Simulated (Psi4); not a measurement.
# Run report: N2H, property calculation

- system: N2H (dinitrogen monohydride), multiplicity 2, SMILES [N]=N
- method: CASSCF/def2-TZVPD, ROHF (Psi4 1.11)

The geometry comes from this level: GFN2-xTB.

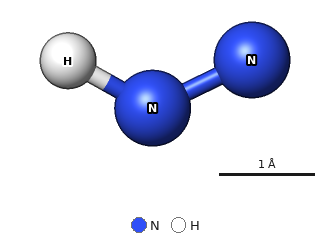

Fig. 1: The input geometry (ball-and-stick view, seen at a tilt).

Input (hn2.py)
```python
import psi4

psi4.set_memory(1600000000)
psi4.set_num_threads(1)
psi4.set_output_file('psi4.out', False)

m = psi4.geometry("""
0 2
N      0.715210    -0.640440     0.325220
N     -0.243160    -0.185380    -0.152740
H     -0.472040     0.825820    -0.172480
units angstrom
symmetry c1
""")

psi4.set_options({
    'basis': 'def2-TZVPD',
    'reference': 'rohf',
    'puream': True,
    'scf_type': 'df',
    'restricted_docc': [6],
    'active': [4],
    'mcscf_type': 'df',
    'mcscf_maxiter': 80,
    'mcscf_r_convergence': 0.0001,
    'mcscf_e_convergence': 1e-06,
    'nat_orbs': True,
    'maxiter': 150,
})

e, wfn = psi4.energy('casscf', molecule=m, return_wfn=True)
psi4.oeprop(wfn, 'DIPOLE', 'QUADRUPOLE', 'MULLIKEN_CHARGES', 'LOWDIN_CHARGES', title='CASSCF')
print(f'total energy {e:.8f} hartree = {e * 27.211386:.5f} eV')
for k, v in sorted(psi4.core.scalar_variables().items()):
    print(f'{k:45s} {v:18.10f}')
```

Launched with:
```bash
python hn2.py
```

The program's output
```
Psi4 1.11 release

   => Loading Basis Set <=

    Name: DEF2-TZVPD
    Role: ORBITAL
    Keyword: BASIS

         ---------------------------------------------------------
                                   SCF
                             ROHF Reference
                        1 Threads,   1525 MiB Core
         ---------------------------------------------------------

  ==> Geometry <==

    Molecular point group: c1
    Full point group: Cs

    Geometry (in Angstrom), charge = 0, multiplicity = 2:

       Center              X                  Y                   Z               Mass
    ------------   -----------------  -----------------  -----------------  -----------------
         N            0.560951250618    -0.271693951755     0.000000000000    14.003074004430
         N           -0.509178098764     0.185276066617    -0.000000000000    14.003074004430
         H           -0.719354306234     1.200720365342    -0.000000000000     1.007825032230

  Running in c1 symmetry.

  Rotational constants: A =     27.52428  B =      1.54470  C =      1.46262 [cm^-1]
  Rotational constants: A = 825157.14869  B =  46308.99968  C =  43848.17724 [MHz]
  Nuclear repulsion =   27.754370072613362

  Charge       = 0
  Multiplicity = 2
  Electrons    = 15
  Nalpha       = 8
  Nbeta        = 7

  ==> Algorithm <==

  SCF Algorithm Type is DF.
  DIIS enabled.
  MOM disabled.
  Fractional occupation disabled.
  Guess Type is SAD.
  Energy threshold   = 1.00e-08
  Density threshold  = 1.00e-08
  Integral threshold = 1.00e-12

  ==> Primary Basis <==

  Basis Set: DEF2-TZVPD
    Blend: DEF2-TZVPD
    Number of shells: 31
    Number of basis functions: 83
    Number of Cartesian functions: 95
    Spherical Harmonics?: true
    Max angular momentum: 3

   => Loading Basis Set <=

    Name: (DEF2-TZVPD AUX)
    Role: JKFIT
    Keyword: DF_BASIS_SCF

  ==> Integral Setup <==

  DFHelper Memory: AOs need 0.010 GiB; user supplied 1.118 GiB.
  SCF_SUBTYPE=INCORE selected. In-core MEM_DF algorithm will be used.
  Using in-core AOs.

  ==> MemDFJK: Density-Fitted J/K Matrices <==

    J tasked:                   Yes
    K tasked:                   Yes
    wK tasked:                   No
    Memory [MiB]:              1144
    Algorithm:                 Core
    Schwarz Cutoff:           1E-12
    Mask sparsity (%):       0.0290
    Fitting Condition:        1E-10

   => Auxiliary Basis Set <=

  Basis Set: (DEF2-TZVPD AUX)
    Blend: DEF2-UNIVERSAL-JKFIT
    Number of shells: 56
    Number of basis functions: 172
    Number of Cartesian functions: 206
    Spherical Harmonics?: true
    Max angular momentum: 4

  Minimum eigenvalue in the overlap matrix is 4.0770901889E-05.
  Reciprocal condition number of the overlap matrix is 5.9286451223E-06.
    Using symmetric orthogonalization.

  ==> Pre-Iterations <==

  SCF Guess: Superposition of Atomic Densities via on-the-fly atomic UHF (no occupation information).

   -------------------------
    Irrep   Nso     Nmo
   -------------------------
     A         83      83
   -------------------------
    Total      83      83
   -------------------------

  ==> Iterations <==

                           Total Energy        Delta E     RMS |[F,P]|

   @DF-ROHF iter SAD:  -108.68693022993673   -1.08687e+02   0.00000e+00
   @DF-ROHF iter   1:  -109.43345527517693   -7.46525e-01   1.77675e-03 DIIS
   @DF-ROHF iter   2:  -109.45282223778841   -1.93670e-02   1.09733e-03 DIIS
   @DF-ROHF iter   3:  -109.45845797414745   -5.63574e-03   4.31435e-04 DIIS
   @DF-ROHF iter   4:  -109.46019443701010   -1.73646e-03   2.11332e-04 DIIS
   @DF-ROHF iter   5:  -109.46089690810334   -7.02471e-04   1.00022e-04 DIIS
   @DF-ROHF iter   6:  -109.46120665734497   -3.09749e-04   3.46767e-05 DIIS
   @DF-ROHF iter   7:  -109.46124746388546   -4.08065e-05   1.54192e-05 DIIS
   @DF-ROHF iter   8:  -109.46125367701467   -6.21313e-06   5.55648e-06 DIIS
   @DF-ROHF iter   9:  -109.46125426706558   -5.90051e-07   1.31299e-06 DIIS
   @DF-ROHF iter  10:  -109.46125429490206   -2.78365e-08   2.94917e-07 DIIS
   @DF-ROHF iter  11:  -109.46125429613275   -1.23069e-09   8.31457e-08 DIIS
   @DF-ROHF iter  12:  -109.46125429621554   -8.27924e-11   1.59535e-08 DIIS
   @DF-ROHF iter  13:  -109.46125429621898   -3.43903e-12   3.31802e-09 DIIS
  Energy and wave function converged.

  ==> Post-Iterations <==

    Orbital Energies [Eh]
    ---------------------

    Doubly Occupied:

       1A    -15.647890     2A    -15.643685     3A     -1.400733
       4A     -0.897722     5A     -0.653725     6A     -0.587500
       7A     -0.560977

    Singly Occupied:

       8A     -0.117058

    Virtual:

       9A      0.096500    10A      0.128294    11A      0.151513
      12A      0.187085    13A      0.209451    14A      0.225234
      15A      0.302132    16A      0.363016    17A      0.377550
      18A      0.398665    19A      0.418561    20A      0.421086
      21A      0.436439    22A      0.508615    23A      0.511776
      24A      0.544866    25A      0.546911    26A      0.610880
      27A      0.638951    28A      0.697037    29A      0.789537
      30A      0.848831    31A      0.858481    32A      0.899652
      33A      0.918129    34A      0.959438    35A      1.184915
      36A      1.333725    37A      1.337367    38A      1.454493
      39A      1.512066    40A      1.638954    41A      1.677178
      42A      1.716408    43A      1.860292    44A      1.899598
      45A      2.154511    46A      2.201252    47A      2.385086
      48A      2.473026    49A      2.500960    50A      2.526100
      51A      2.672535    52A      2.870512    53A      2.928391
      54A      2.977832    55A      3.065717    56A      3.349847
      57A      3.485181    58A      3.929895    59A      3.994922
      60A      4.071490    61A      4.130816    62A      4.209378
      63A      4.318194    64A      4.528493    65A      4.544766
      66A      4.832543    67A      4.969879    68A      4.991419
      69A      5.006287    70A      5.101780    71A      5.119866
      72A      5.176997    73A      5.253691    74A      5.310859
      75A      5.422783    76A      5.527326    77A      5.883166
      78A      6.480260    79A      6.533406    80A      6.589807
      81A      7.168063    82A     33.197922    83A     33.609547

    Final Occupation by Irrep:
              A
    DOCC [     7 ]
    SOCC [     1 ]
    NA   [     8 ]
    NB   [     7 ]

  @DF-ROHF Final Energy:  -109.46125429621898

   => Energetics <=

    Nuclear Repulsion Energy =             27.7543700726133622
    One-Electron Energy =                -203.2521276871330826
    Two-Electron Energy =                  66.0365033183007313
    Total Energy =                       -109.4612542962189821

Computation Completed

Properties will be evaluated at   0.000000,   0.000000,   0.000000 [a0]

Properties computed using the SCF density matrix

 Multipole Moments:

 ------------------------------------------------------------------------------------
     Multipole            Electronic (a.u.)      Nuclear  (a.u.)        Total (a.u.)
 ------------------------------------------------------------------------------------

 L = 1.  Multiply by 2.5417464519 to convert [e a0] to [Debye]
 Dipole X            :          0.3960347           -0.6745231           -0.2784884
 Dipole Y            :         -0.3650411            1.1258897            0.7608486
 Dipole Z            :          0.0000000           -0.0000000            0.0000000
 Magnitude           :                                                    0.8102138

 ------------------------------------------------------------------------------------

	total time  =          1 seconds =       0.02 minutes
  Constructing Basis Sets for MCSCF...

   => Loading Basis Set <=

    Name: (DEF2-TZVPD AUX)
    Role: JKFIT
    Keyword: DF_BASIS_SCF

         ---------------------------------------------------------
                Multi-Configurational Self-Consistent Field
                            (a 'D E T C I' module)

         ---------------------------------------------------------

Warning: iopen=0,opentype!=closed. Making iopen=1

   ==> Parameters <==

    EX LEVEL       =        3      H0 BLOCKSIZE  =     1000
    VAL EX LEVEL   =        0      H0 GUESS SIZE =     1000
    H0COUPLINGSIZE =        0      H0 COUPLING   =       NO
    MAXITER        =       12      NUM PRINT     =       20
    NUM ROOTS      =        1      ICORE         =        1
    PRINT LVL      =        1      FCI           =      YES
    R CONV         = 1.00e-07      MIXED         =      YES
    E CONV         = 1.00e-06      MIXED4        =      YES
    R4S            =       NO      REPL OTF      =       NO
    DIAG METHOD    =      SEM      FOLLOW ROOT   =        0
    PRECONDITIONER = DAVIDSON      UPDATE        = DAVIDSON
    S              =   0.5000      Ms0           =       NO
    GUESS VECTOR   =  H0BLOCK      OPENTYPE      = HIGHSPIN
    COLLAPSE SIZE  =        1      HD AVG        = EVANGELISTI
    MAX NUM VECS   =       13      REF SYM       =     AUTO
    IOPEN        =      YES

    EX ALLOW       =  1  1  1
    STATE AVERAGE  =  0(1.00)

   ==> CI Orbital and Space information <==

   ------------------------------------
               Space    Total     A
   ------------------------------------
                 Nso       83    83
                 Nmo       83    83
               Ndocc        7     7
               Nsocc        1     1
   ------------------------------------
               MCSCF Spaces
   ------------------------------------
         Frozen DOCC        0     0
     Restricted DOCC        6     6
              Active        4     4
     Restricted UOCC       73    73
         Frozen UOCC        0     0
   ------------------------------------

   ==> Setting up CI strings <==

    There are 6 alpha and 4 beta strings
    The CI space requires 24 (2.40E+01) determinants and 1 blocks

   ==> Setting up DF-MCSCF integrals <==

  DFHelper Memory: AOs need 0.010 GiB; user supplied 1.192 GiB.
  SCF_SUBTYPE=INCORE selected. In-core MEM_DF algorithm will be used.
  Using in-core AOs.

  ==> MemDFJK: Density-Fitted J/K Matrices <==

    J tasked:                   Yes
    K tasked:                   Yes
    wK tasked:                   No
    Memory [MiB]:              1220
    Algorithm:                 Core
    Schwarz Cutoff:           1E-12
    Mask sparsity (%):       0.0290
    Fitting Condition:        1E-10

   => Auxiliary Basis Set <=

  Basis Set: (DEF2-TZVPD AUX)
    Blend: DEF2-UNIVERSAL-JKFIT
    Number of shells: 56
    Number of basis functions: 172
    Number of Cartesian functions: 206
    Spherical Harmonics?: true
    Max angular momentum: 4

  DFHelper Memory: AOs need 0.010 GiB; user supplied 1.192 GiB.
  SCF_SUBTYPE=INCORE selected. In-core MEM_DF algorithm will be used.
  Using in-core AOs.

   ==> Starting DF-MCSCF iterations <==

           Iter         Total Energy       Delta E   Orb RMS    CI RMS  NCI NORB
   @DF-MCSCF  1:   -109.473993126897   -1.2739e-02  2.27e-03  3.41e-14    1    1  Initial CI
      Warning! Maxstep = 1.72, scaling to 0.50
   @DF-MCSCF  2:   -109.487096852182   -1.3104e-02  3.08e-03  5.88e-07    7    1  TS
   @DF-MCSCF  3:   -109.501507441205   -1.4411e-02  2.40e-03  1.73e-06    7    1  TS
   @DF-MCSCF  4:   -109.502433682625   -9.2624e-04  9.30e-04  1.63e-07    7    1  TS, DIIS
   @DF-MCSCF  5:   -109.502596326857   -1.6264e-04  4.34e-04  7.89e-07    6    1  TS, DIIS
   @DF-MCSCF  6:   -109.502641104734   -4.4778e-05  1.63e-04  4.23e-08    7    1  TS, DIIS
   @DF-MCSCF  7:   -109.502648413108   -7.3084e-06  6.40e-05  4.42e-08    7    1  TS, DIIS
   @DF-MCSCF  8:   -109.502649107061   -6.9395e-07  2.61e-05  4.94e-09    7    1  TS, DIIS

          @DF-MCSCF has converged!

   @DF-MCSCF Final Energy: -109.502649107061075

   Computing CI Natural Orbitals

   ==> Starting CI iterations <==

    H0 Block Eigenvalue = -109.50264911

    Simultaneous Expansion Method (Block Davidson Method)
    Using 1 initial trial vectors

     Iter   Root       Total Energy       Delta E      C RMS

   @CI  0:     0   -109.502649107061   -3.0515E+00   5.0081E-14
    Warning: Norm of correction (root 0) is < 1.0E-13
   @CI  1:     0   -109.502649107061   0.0000E+00   3.8193E-14 c

   ==> Energetics <==

    SCF energy =         -109.461254296218982
    Total MCSCF energy = -109.502649107061075

   ==> MCSCF root 0 information <==

    MCSCF Root 0 energy =  -109.502649107061131

   Active Space Natural occupation numbers:

         A   1.922519         A   0.995863         A   0.077453
         A   0.004166

   The 20 most important determinants:

    *   1   -0.978940  (    0,    0)  7AX 8AA
    *   2   -0.189152  (    2,    2)  8AA 9AX
    *   3    0.048172  (    3,    2)  7AA 9AB 10AA
    *   4    0.042040  (    5,    0)  7AB 9AA 10AA
    *   5   -0.034121  (    1,    1)  7AA 8AB 9AA
    *   6   -0.017280  (    2,    0)  7AB 8AA 9AA
    *   7   -0.016841  (    0,    2)  7AA 8AA 9AB
    *   8    0.006132  (    1,    3)  7AA 9AA 10AB
    *   9   -0.003727  (    4,    3)  8AA 10AX
    *  10    0.003470  (    5,    2)  9AX 10AA
    *  11    0.000537  (    4,    1)  8AX 10AA
    *  12    0.000368  (    3,    0)  7AX 10AA
    *  13    0.000000  (    2,    1)  8AX 9AA
    *  14   -0.000000  (    3,    1)  7AA 8AB 10AA
    *  15   -0.000000  (    1,    2)  7AA 9AX
    *  16   -0.000000  (    1,    0)  7AX 9AA
    *  17   -0.000000  (    4,    0)  7AB 8AA 10AA
    *  18   -0.000000  (    0,    3)  7AA 8AA 10AB
    *  19    0.000000  (    5,    3)  9AA 10AX
    *  20    0.000000  (    3,    3)  7AA 10AX

Properties will be evaluated at   0.000000,   0.000000,   0.000000 [a0]

Properties computed using the CASSCF density matrix

 Multipole Moments:

 ------------------------------------------------------------------------------------
     Multipole            Electronic (a.u.)      Nuclear  (a.u.)        Total (a.u.)
 ------------------------------------------------------------------------------------

 L = 1.  Multiply by 2.5417464519 to convert [e a0] to [Debye]
 Dipole X            :          0.3704669           -0.6745231           -0.3040562
 Dipole Y            :         -0.3566688            1.1258897            0.7692209
 Dipole Z            :          0.0000000           -0.0000000            0.0000000
 Magnitude           :                                                    0.8271342

 ------------------------------------------------------------------------------------

Properties will be evaluated at   0.000000,   0.000000,   0.000000 [a0]

Properties computed using the CASSCF density matrix

 Multipole Moments:

 ------------------------------------------------------------------------------------
     Multipole            Electronic (a.u.)      Nuclear  (a.u.)        Total (a.u.)
 ------------------------------------------------------------------------------------

 L = 1.  Multiply by 2.5417464519 to convert [e a0] to [Debye]
 Dipole X            :          0.3704669           -0.6745231           -0.3040562
 Dipole Y            :         -0.3566688            1.1258897            0.7692209
 Dipole Z            :          0.0000000           -0.0000000            0.0000000
 Magnitude           :                                                    0.8271342

 L = 2.  Multiply by 1.3450342976 to convert [e a0^2] to [Debye ang]
 Quadrupole XX       :        -25.6998366           16.1946758           -9.5051608
 Quadrupole XY       :          8.4336507           -9.2524947           -0.8188440
 Quadrupole XZ       :         -0.0000000            0.0000000           -0.0000000
 Quadrupole YY       :        -15.1191321            7.8518544           -7.2672777
 Quadrupole YZ       :         -0.0000000           -0.0000000           -0.0000000
 Quadrupole ZZ       :         -8.3032284            0.0000000           -8.3032284
 Traceless XX        :         -9.3257709            8.1791658           -1.1466052
 Traceless YY        :          1.2549336           -0.1636557            1.0912779
 Traceless ZZ        :          8.0708373           -8.0155101            0.0553273

 ------------------------------------------------------------------------------------
  Mulliken Charges: (a.u.)
   Center  Symbol    Alpha    Beta     Spin     Total
       1     N     3.95072  3.15180  0.79892 -0.10253
       2     N     3.63328  3.50372  0.12956 -0.13700
       3     H     0.41600  0.34448  0.07152  0.23952

   Total alpha =  8.00000, Total beta =  7.00000, Total charge =  0.00000

  Lowdin Charges: (a.u.)
   Center  Symbol    Alpha    Beta     Spin     Total
       1     N     3.83559  3.15191  0.68368  0.01250
       2     N     3.67353  3.40973  0.26379 -0.08326
       3     H     0.49088  0.43836  0.05253  0.07076

  Total alpha =  8.00000, Total beta =  7.00000, Total charge =  0.00000
```

Results in brief

| quantity | value |
| --- | --- |
| outcome | converged |
| total energy | −109.502649 hartree |
| SCF energy | −109.461254 hartree |
| CASSCF energy | −109.502649 hartree |
| correlation energy | −0.041395 hartree |
| basis functions | 83 |
| hardware | 1 thread of Intel Xeon @ 2.50GHz (Skylake/Cascade Lake), 192 GiB of memory available, shared host |
| wall time | 3.9 s |
| peak memory | 0.18 GiB |

Remarks

The record of the run, not the program, notes: active space taken by orbital order; may be a local solution.
